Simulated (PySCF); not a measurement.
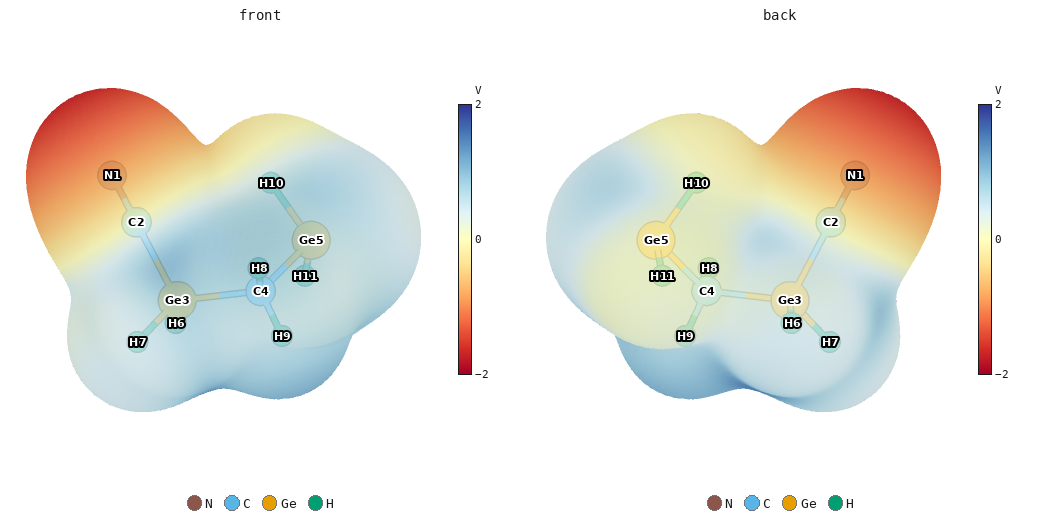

The picture shows: C2H6Ge2N (SMILES N#[C][GeH2][CH2][GeH2]) (doublet). The molecular electrostatic potential painted on the density surface at 0.001 e/bohr³, seen from the front and from behind; red is negative and blue positive.

Geometry: GFN2-xTB.

All numbers below come from UKS B3LYP, def2-TZVP-core on Ge, pcH-1 on C H N, non-relativistic, mean-field spin-orbit, GIAO (PySCF).

The calculation's input:

```
{"job": {"kind": "epr", "basis": "pcH-1"}, "charge": 0, "multiplicity": 2}
N      2.740177    -0.718093     1.271783
C      1.955092    -0.572056     0.451418
Ge     0.649047    -0.307356    -0.921812
C     -0.661125     1.028636    -0.328110
Ge    -1.731611     0.248422     1.194392
H      0.061412    -1.658300    -1.202151
H      1.429282     0.154540    -2.132009
H     -0.147990     1.934600    -0.005058
H     -1.323406     1.297874    -1.150622
H     -0.672567    -0.317304     2.185574
H     -2.292888    -1.088292     0.610631
```

Run with:

```sh
OMP_NUM_THREADS=1 python probes_run.py task.json out
```

Q: Which sites attract a positive test charge, and which a negative one?

A: A positive charge is drawn to the negative regions and a negative charge to the positive ones. The most negative region (about −1.7 V, or −39 kcal/mol for a unit charge) lies over N1, the most positive (about +1.4 V, or +32 kcal/mol for a unit charge) over Ge3. N1 is the likeliest acceptor of a hydrogen bond.

The PySCF run behind this (11 atoms in its input) took 4.1 min of wall time on one thread of Arm Neoverse V2, with a peak memory of 1.5 GiB. The host was shared, so the time is rough.
